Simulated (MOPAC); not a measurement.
ZrCl₃F: property calculation (part 1 of 2)

The run: property calculation of ZrCl₃F, SMILES [F][Zr]([Cl])([Cl])[Cl]. Method and program: PM6-D3, closed shell, dispersion D3, COSMO solvent water (MOPAC 23.2.5).

The geometry comes from this level: GFN2-xTB.

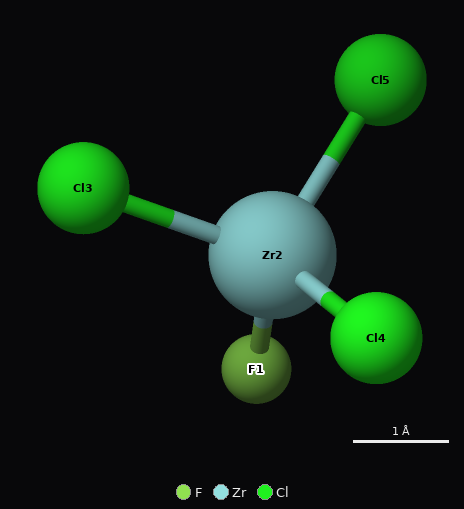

**Figure 1.** The input geometry (ball-and-stick view, seen at a tilt; atoms are numbered from 1 in the order of the input). Sticks mark near contacts.

## The input (cl3fzr.mop)
```
PM6-D3 BONDS 1SCF EPS=78.4 LOCALIZE DENSITY AUX(PRECISION=9) THREADS=1
Cl3FZr

F  -0.39663 1 -0.30332 1  1.91578 1
Zr -0.02902 1 -0.02258 1  0.14182 1
Cl  1.72088 1 -1.24117 1 -0.57336 1
Cl -1.76369 1 -0.55899 1 -1.18518 1
Cl  0.46845 1  2.12606 1 -0.29905 1
```

## File mol.xyz
```
5
Cl3FZr
F     -0.396630    -0.303320     1.915780
Zr    -0.029020    -0.022580     0.141820
Cl     1.720880    -1.241170    -0.573360
Cl    -1.763690    -0.558990    -1.185180
Cl     0.468450     2.126060    -0.299050
```

Machine: 1 thread of Arm Neoverse V1, 24 GiB of memory available, shared host.

Command:
```bash
obabel mol.xyz -omop -xk "PM6-D3 BONDS 1SCF EPS=78.4 LOCALIZE DENSITY AUX(PRECISION=9) THREADS=1" -O cl3fzr.mop
mopac cl3fzr.mop
```

## Output
```
MOPAC v23.2.5
PM6-D3 CALCULATION RESULTS

 *  PM6-D3     - CORRECT DISPERSION USING D3 METHOD
 *  EPS=78.4   - USE COSMO IMPLICIT SOLVATION MODEL
 *  1SCF       - DO 1 SCF AND THEN STOP
 *  THREADS=1  - MULTI-THREADING NOT USED
 *  AUX        - OUTPUT AUXILIARY INFORMATION
 *  DENSITY    - FINAL DENSITY MATRIX TO BE PRINTED
 *  BONDS      - FINAL BOND-ORDER MATRIX TO BE PRINTED
 *  LOCALIZE   - LOCALIZED ORBITALS TO BE PRINTED
PM6-D3 BONDS 1SCF EPS=78.4 LOCALIZE DENSITY AUX(PRECISION=9) THREADS=1
 Cl3FZr

   ATOM   CHEMICAL          X               Y               Z
  NUMBER   SYMBOL      (ANGSTROMS)     (ANGSTROMS)     (ANGSTROMS)

     1       F         -0.39663000  *  -0.30332000  *   1.91578000  *
     2      Zr         -0.02902000  *  -0.02258000  *   0.14182000  *
     3      Cl          1.72088000  *  -1.24117000  *  -0.57336000  *
     4      Cl         -1.76369000  *  -0.55899000  *  -1.18518000  *
     5      Cl          0.46845000  *   2.12606000  *  -0.29905000  *

          CARTESIAN COORDINATES

    NO.       ATOM           X           Y           Z

     1         F         -0.3966     -0.3033      1.9158
     2        Zr         -0.0290     -0.0226      0.1418
     3        Cl          1.7209     -1.2412     -0.5734
     4        Cl         -1.7637     -0.5590     -1.1852
     5        Cl          0.4685      2.1261     -0.2991

           Empirical Formula: F Zr Cl3  =     5 atoms

      MOLECULAR POINT GROUP   :   C3v

      RHF CALCULATION, NO. OF DOUBLY OCCUPIED LEVELS = 16

 -------------------------------------------------------------------------------
 PM6-D3 BONDS 1SCF EPS=78.4 LOCALIZE DENSITY AUX(PRECISION=9) THREADS=1
 Cl3FZr

     1SCF WAS SPECIFIED, SO BFGS WAS NOT USED
     SCF FIELD WAS ACHIEVED

                              PM6-D3 CALCULATION

          FINAL HEAT OF FORMATION =       -238.97958 KCAL/MOL =    -999.89057 KJ/MOL
          VAN DER WAALS AREA      =        159.91 SQUARE ANGSTROMS

          DIELECTRIC ENERGY       =         -0.06996 EV
          COSMO AREA              =        159.91 SQUARE ANGSTROMS
          COSMO VOLUME            =        179.89 CUBIC ANGSTROMS

          IONIZATION POTENTIAL    =         10.833443 EV
          HOMO LUMO ENERGIES (EV) =        -10.833 -1.477
          NO. OF FILLED LEVELS    =         16
          MOLECULAR WEIGHT        =        216.5774         POINT GROUP:  C3v

          MOLECULAR DIMENSIONS (Angstroms)

            Atom       Atom       Distance
           Cl     5   Cl     3     3.60306
           Cl     4    F     1     3.39855
           Cl     3    F     1     2.46813

          SCF CALCULATIONS        =          2

          WALL-CLOCK TIME         =      0.016 SECONDS
          COMPUTATION TIME        =      0.016 SECONDS

   ATOM   CHEMICAL          X               Y               Z
  NUMBER   SYMBOL      (ANGSTROMS)     (ANGSTROMS)     (ANGSTROMS)

     1       F         -0.39663000  *  -0.30332000  *   1.91578000  *
     2      Zr         -0.02902000  *  -0.02258000  *   0.14182000  *
     3      Cl          1.72088000  *  -1.24117000  *  -0.57336000  *
     4      Cl         -1.76369000  *  -0.55899000  *  -1.18518000  *
     5      Cl          0.46845000  *   2.12606000  *  -0.29905000  *

                             CARTESIAN COORDINATES

   1    F       -0.396630000    -0.303320000     1.915780000
   2   Zr       -0.029020000    -0.022580000     0.141820000
   3   Cl        1.720880000    -1.241170000    -0.573360000
   4   Cl       -1.763690000    -0.558990000    -1.185180000
   5   Cl        0.468450000     2.126060000    -0.299050000

           Empirical Formula: F Zr Cl3  =     5 atoms

      MOLECULAR POINT GROUP   :   C3v

                  EIGENVALUES
 -39.83865 -25.81659 -25.80879 -25.52908 -15.43826 -15.37419 -15.37177 -13.70395
 -13.70142 -12.98968 -12.71585 -12.71454 -12.39222 -11.26909 -11.26623 -10.83344
  -1.47742   1.17326   1.17405   1.56394   1.65935   1.65948   3.24252   3.24296
   4.49575  87.94663  88.26753  88.41244  88.42366  88.65687  88.69403  88.70424
  89.22900  89.24068  89.30782  89.31918  89.33124  89.38107  89.39265  89.74524

              NET ATOMIC CHARGES AND DIPOLE CONTRIBUTIONS

  ATOM NO.   TYPE          CHARGE      No. of ELECS.   s-Pop       p-Pop       d-Pop
    1          F          -0.396600        7.3966     1.90211     5.49449
    2         Zr           0.834880        3.1651     0.32955     1.07595     1.75962
    3         Cl          -0.146802        7.1468     1.98874     5.15705     0.00101
    4         Cl          -0.144513        7.1445     1.98873     5.15478     0.00101
    5         Cl          -0.146964        7.1470     1.98874     5.15722     0.00101
 DIPOLE           X         Y         Z       TOTAL
 POINT-CHG.     0.319     0.250    -1.643     1.692
 HYBRID        -0.320    -0.250     1.597     1.648
 SUM           -0.001     0.000    -0.045     0.045

                     DENSITY MATRIX IS

               S  F  1   PX  F  1   PY  F  1   PZ  F  1    S Zr  2   PX Zr  2
 ------------------------------------------------------------------------------
  S  F    1   1.902106
 PX  F    1  -0.026634   1.836805
 PY  F    1  -0.020341  -0.000600   1.837204
 PZ  F    1   0.128117   0.003760   0.002882   1.820485
  S Zr    2   0.164374   0.052155   0.039775  -0.249116   0.329549
 PX Zr    2  -0.050445   0.241271  -0.017489   0.110254   0.013592   0.374339
 PY Zr    2  -0.038516  -0.017491   0.250766   0.084166   0.010580  -0.001648
 PZ Zr    2   0.243406   0.110444   0.084312  -0.268228  -0.067398   0.010369
 X2 Zr    2   0.004017  -0.079708   0.088832  -0.008259  -0.000301  -0.015851
 XZ Zr    2  -0.093005   0.386264  -0.045316   0.207208   0.011025  -0.091414
 Z2 Zr    2   0.250344   0.220424   0.167243  -0.290200  -0.026721  -0.034214
 YZ Zr    2  -0.071032  -0.045324   0.402749   0.156957   0.008354  -0.000555
 XY Zr    2   0.014711  -0.043647  -0.094484  -0.045229  -0.001619  -0.045651
  S Cl    3   0.012234   0.002656   0.003089  -0.015942  -0.028983   0.079521
 PX Cl    3  -0.014659  -0.021421   0.007218   0.006716  -0.297785  -0.194499
 PY Cl    3   0.008624   0.032266  -0.037067  -0.001291   0.199976   0.351111
 PZ Cl    3   0.010843  -0.070036   0.062401  -0.023562   0.143820   0.207094
 X2 Cl    3   0.001321   0.000333  -0.002689  -0.001807   0.000672  -0.005637
 XZ Cl    3  -0.004522  -0.005711   0.006595   0.004519  -0.000347  -0.001388
 Z2 Cl    3   0.003260   0.007259  -0.002359  -0.002205  -0.002039   0.000213
 YZ Cl    3   0.001285   0.005055   0.001110   0.000127   0.000594   0.002438
 XY Cl    3  -0.001132  -0.000271  -0.002517   0.001397  -0.002621  -0.002106
  S Cl    4   0.012234   0.004134   0.002812  -0.015675  -0.029049  -0.078036
 PX Cl    4   0.012302  -0.062162  -0.017721  -0.018759   0.286642  -0.183137
 PY Cl    4   0.003312  -0.025453  -0.019407  -0.007778   0.086250  -0.152364
 PZ Cl    4   0.015529   0.077345   0.027851  -0.000786   0.246102  -0.379804
 X2 Cl    4   0.000513   0.001992   0.000503  -0.000589   0.001791   0.003083
 XZ Cl    4   0.002442  -0.002034  -0.002561  -0.003426   0.002173  -0.001920
 Z2 Cl    4   0.005456  -0.008986  -0.001884  -0.007767  -0.001307  -0.003912
 YZ Cl    4   0.000092  -0.001880   0.005095   0.000347   0.000812  -0.002118
 XY Cl    4   0.000209   0.001550   0.001639  -0.000104   0.001306  -0.001358
  S Cl    5   0.012234   0.003178   0.001675  -0.016060  -0.028984   0.022898
 PX Cl    5  -0.004939  -0.009067   0.011751   0.005206  -0.088158   0.269094
 PY Cl    5  -0.017530  -0.005621  -0.036801   0.003841  -0.363134  -0.177001
 PZ Cl    5   0.008645  -0.014305  -0.095863  -0.035870   0.098238   0.036155
 X2 Cl    5  -0.001658  -0.002321   0.000326   0.001918  -0.002525  -0.004448
 XZ Cl    5  -0.002037   0.003309  -0.004604   0.002141   0.000208   0.000460
 Z2 Cl    5   0.002421   0.002678   0.005068  -0.001178  -0.002114  -0.000493
 YZ Cl    5  -0.004538  -0.003748  -0.009672   0.002117   0.000142  -0.000783
 XY Cl    5   0.001578  -0.001968   0.002484  -0.001857   0.001007  -0.009177

              PY Zr  2   PZ Zr  2   X2 Zr  2   XZ Zr  2   Z2 Zr  2   YZ Zr  2
 ------------------------------------------------------------------------------
 PY Zr    2   0.375098
 PZ Zr    2   0.007940   0.326513
 X2 Zr    2  -0.070411  -0.014191   0.370683
 XZ Zr    2  -0.000549  -0.024365   0.009673   0.344166
 Z2 Zr    2  -0.022406   0.002927   0.003425   0.002054   0.337991
 YZ Zr    2  -0.063061  -0.014085   0.000829   0.001324   0.000166   0.337004
 XY Zr    2   0.050807  -0.000545  -0.004021   0.010919   0.002884   0.002582
  S Cl    3  -0.054769  -0.034456   0.021073  -0.033318  -0.026796   0.022716
 PX Cl    3   0.349937   0.210270   0.169426   0.214883   0.080594  -0.227325
 PY Cl    3   0.066866  -0.147121   0.438359  -0.224721  -0.035257   0.029179
 PZ Cl    3  -0.144423   0.226218   0.096009   0.240667  -0.295172  -0.150636
 X2 Cl    3  -0.007902  -0.001481  -0.003518   0.003284   0.002504   0.004732
 XZ Cl    3   0.001923  -0.005818   0.000700  -0.000484   0.002466   0.003383
 Z2 Cl    3  -0.000742   0.004991   0.000824   0.002302   0.000675  -0.002346
 YZ Cl    3   0.000711   0.003659   0.001993   0.001707  -0.001992   0.000290
 XY Cl    3  -0.002333   0.003081  -0.001413   0.001439  -0.001966   0.001030
  S Cl    4  -0.023935  -0.062131   0.037006   0.061174   0.001972   0.018797
 PX Cl    4  -0.152044  -0.383992   0.013338   0.363685   0.233166   0.188377
 PY Cl    4   0.263430  -0.118871   0.263395   0.187045   0.076748  -0.199216
 PZ Cl    4  -0.117332   0.018647   0.288283   0.119307  -0.320234   0.040635
 X2 Cl    4  -0.004724  -0.003659  -0.000009  -0.002046   0.003057   0.004215
 XZ Cl    4  -0.001915   0.001293  -0.000500   0.000549  -0.001683   0.000183
 Z2 Cl    4  -0.001299   0.006585   0.004414  -0.001702  -0.002114  -0.000925
 YZ Cl    4   0.004318   0.000301   0.001422   0.000592  -0.000731  -0.000805
 XY Cl    4   0.007451  -0.002351   0.000393   0.001628   0.001454  -0.006019
  S Cl    5   0.097468  -0.022049  -0.058987  -0.006047  -0.033995  -0.024822
 PX Cl    5  -0.176150   0.036926   0.283767  -0.038224   0.054697   0.070977
 PY Cl    5  -0.449925   0.161478   0.308491   0.069711   0.176835   0.226583
 PZ Cl    5   0.157360   0.279344  -0.142498   0.101940  -0.204974   0.390139
 X2 Cl    5   0.000051   0.001955  -0.000543   0.002282  -0.001403  -0.000037
 XZ Cl    5  -0.000468  -0.002143   0.001346   0.003106   0.000418  -0.001952
 Z2 Cl    5  -0.000328   0.003404  -0.002829   0.000359   0.002009   0.002672
 YZ Cl    5  -0.001505  -0.008103   0.001841  -0.000625   0.002064  -0.004051
 XY Cl    5   0.002448  -0.001193  -0.003325   0.004770   0.002024  -0.001309

              XY Zr  2    S Cl  3   PX Cl  3   PY Cl  3   PZ Cl  3   X2 Cl  3
 ------------------------------------------------------------------------------
 XY Zr    2   0.369778
  S Cl    3  -0.057660   1.988742
 PX Cl    3   0.347740   0.042534   1.651572
 PY Cl    3  -0.058958  -0.029907   0.097594   1.727614
 PZ Cl    3  -0.236020  -0.016474   0.061519  -0.045959   1.777868
 X2 Cl    3  -0.002856   0.000126  -0.009049  -0.009653  -0.000971   0.000426
 XZ Cl    3   0.002394  -0.000141   0.001287   0.003164  -0.009922   0.000017
 Z2 Cl    3  -0.003672  -0.000460   0.003708  -0.002028   0.006835   0.000003
 YZ Cl    3   0.000184   0.000112   0.003164   0.003311   0.007331  -0.000087
 XY Cl    3  -0.000307  -0.000423   0.001291  -0.007241   0.002942   0.000099
  S Cl    4   0.025460   0.003044  -0.017366   0.015936   0.013764   0.002457
 PX Cl    4   0.167001   0.016470   0.039669   0.033759   0.069439   0.013172
 PY Cl    4  -0.312473   0.009339  -0.061551  -0.045748  -0.041110  -0.007381
 PZ Cl    4   0.192791   0.019704  -0.047138  -0.001336  -0.043808   0.001472
 X2 Cl    4   0.000791   0.002437  -0.011745   0.003183  -0.006860   0.000097
 XZ Cl    4   0.000903   0.000660  -0.001808  -0.003043   0.003665   0.000070
 Z2 Cl    4   0.003426  -0.001594   0.009284  -0.000862   0.004379  -0.000050
 YZ Cl    4  -0.002887  -0.000227   0.003374   0.002589   0.000874  -0.000063
 XY Cl    4  -0.000985  -0.001124   0.009830   0.004156  -0.000037  -0.000157
  S Cl    5   0.028717   0.003042  -0.022951   0.009217   0.011547  -0.002233
 PX Cl    5   0.397173  -0.010801  -0.048498  -0.104538   0.016195  -0.010184
 PY Cl    5  -0.271744  -0.023430   0.034336   0.030046  -0.025242   0.012627
 PZ Cl    5   0.075124   0.008894   0.001814   0.044123  -0.031818   0.001649
 X2 Cl    5  -0.002251  -0.001910   0.002386  -0.008454   0.002067   0.000076
 XZ Cl    5   0.000780  -0.000123   0.002099   0.000288   0.002267  -0.000018
 Z2 Cl    5   0.001050  -0.001536   0.001353  -0.007185  -0.001466   0.000066
 YZ Cl    5  -0.001218   0.000589  -0.003298   0.004606  -0.006777   0.000017
 XY Cl    5  -0.003867  -0.001965  -0.000277  -0.015213  -0.001855   0.000175

              XZ Cl  3   Z2 Cl  3   YZ Cl  3   XY Cl  3    S Cl  4   PX Cl  4
 ------------------------------------------------------------------------------
 XZ Cl    3   0.000207
 Z2 Cl    3  -0.000139   0.000162
 YZ Cl    3  -0.000085   0.000069   0.000107
 XY Cl    3  -0.000071   0.000059   0.000020   0.000104
  S Cl    4   0.001148  -0.001444  -0.000276  -0.000842   1.988728
 PX Cl    4   0.009888  -0.006535  -0.003755  -0.003109  -0.042622   1.658013
 PY Cl    4   0.000188   0.004098   0.000722  -0.004416  -0.013270  -0.040833
 PZ Cl    4  -0.003431  -0.001335   0.002528   0.002923  -0.031473  -0.113634
 X2 Cl    4   0.000088  -0.000095  -0.000049  -0.000050   0.000282   0.007271
 XZ Cl    4  -0.000052   0.000001   0.000014   0.000037   0.000376   0.001750
 Z2 Cl    4  -0.000102   0.000062   0.000072   0.000079   0.000263  -0.006774
 YZ Cl    4   0.000002   0.000033   0.000015  -0.000021   0.000124  -0.002567
 XY Cl    4   0.000040   0.000012  -0.000021  -0.000094   0.000204   0.000873
  S Cl    5   0.000033  -0.001583   0.000270  -0.001633   0.003043   0.019611
 PX Cl    5   0.001452  -0.003265   0.003618  -0.002133  -0.002070  -0.010820
 PY Cl    5  -0.001564   0.007167   0.000214   0.006218  -0.025137  -0.008317
 PZ Cl    5  -0.002646   0.001646   0.006673   0.004083   0.010428   0.023253
 X2 Cl    5  -0.000045   0.000068  -0.000001   0.000082  -0.000274  -0.003011
 XZ Cl    5   0.000013   0.000003   0.000004  -0.000023   0.000946   0.005035
 Z2 Cl    5  -0.000013   0.000028   0.000010   0.000055  -0.001251  -0.001082
 YZ Cl    5   0.000111  -0.000077  -0.000121  -0.000090   0.001214   0.007204
 XY Cl    5   0.000014   0.000040  -0.000079   0.000034   0.002498   0.005680

              PY Cl  4   PZ Cl  4   X2 Cl  4   XZ Cl  4   Z2 Cl  4   YZ Cl  4
```
